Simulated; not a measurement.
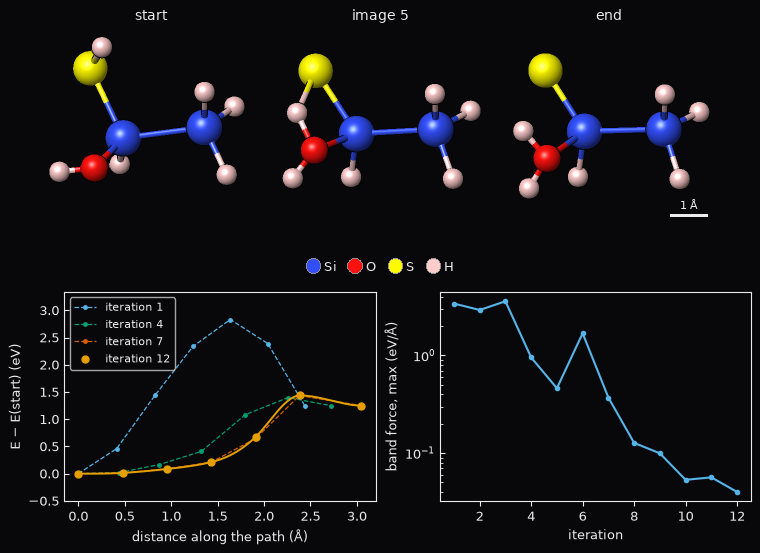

NEB run on Si2H6SO. Images are numbered from 0 (start) to 6 (end). The plot follows the band through its iterations. The picture is a ball-and-stick view, seen face on.

Computed with RKS PBE0-D4/def2-SVP.

Input file:
```yaml
crystal:
  periodic: [false, false, false]
  atoms:
    - {symbol: Si, position_ang: [-0.185700, 0.377409, -0.723304]}
    - {symbol: O, position_ang: [1.014775, 1.505478, -0.701292]}
    - {symbol: S, position_ang: [0.280920, -1.327018, -1.931082]}
    - {symbol: H, position_ang: [1.265472, -1.771447, -1.130845]}
    - {symbol: H, position_ang: [-1.414234, 0.888894, -1.390701]}
    - {symbol: Si, position_ang: [-0.527324, -0.251366, 1.499177]}
    - {symbol: H, position_ang: [1.361740, 1.794008, -1.548345]}
    - {symbol: H, position_ang: [-0.734586, 0.927773, 2.381147]}
    - {symbol: H, position_ang: [0.661460, -1.011008, 1.972972]}
    - {symbol: H, position_ang: [-1.722422, -1.132723, 1.572271]}
basis:
  gaussian: {orbitals: def2-SVP}
hamiltonian: {xc: pbe0, dispersion: d4}
neb:
  images: 5
  climbing: true
  max_iterations: 40
  initial_path: idpp
  final_atoms:
    - {symbol: Si, position_ang: [-0.411458, -0.234917, -0.763159]}
    - {symbol: O, position_ang: [1.304473, 0.745324, -0.931624]}
    - {symbol: S, position_ang: [0.073574, -1.857482, -1.796245]}
    - {symbol: H, position_ang: [1.733573, 0.043168, -1.466154]}
    - {symbol: H, position_ang: [-1.220239, 0.879543, -1.351708]}
    - {symbol: Si, position_ang: [-0.639458, -0.269737, 1.568647]}
    - {symbol: H, position_ang: [1.249487, 1.544505, -1.473718]}
    - {symbol: H, position_ang: [-0.632550, 1.110222, 2.132509]}
    - {symbol: H, position_ang: [0.476797, -1.046399, 2.166767]}
    - {symbol: H, position_ang: [-1.934098, -0.914228, 1.914687]}
```

Launched with:
```bash
dft run in.yaml --threads 4 --pin off --events-out ev --progress --plain --max-ram 9574MiB
```

> Did the band converge, and can the barrier be trusted?

The run is converged, with reservations. The band converged in 12 iterations. The largest component of the band force went from 3.4 to 0.04 eV/Å. The climbing image converged on the top of the path. The largest force component is 0.42 eV/Å at the start and 0.22 eV/Å at the end; unless such forces sit on atoms held in place, that end is no minimum, and the barrier measured from it can be far off. The first iteration put the highest image at 2.83 eV. The highest point, image 5, lies 1.44 eV above the start and 0.19 eV above the end; the end is at +1.25 eV relative to the start.

Cost: 63 s on 4 threads of Intel Xeon 6975P-C, with other jobs on the host.
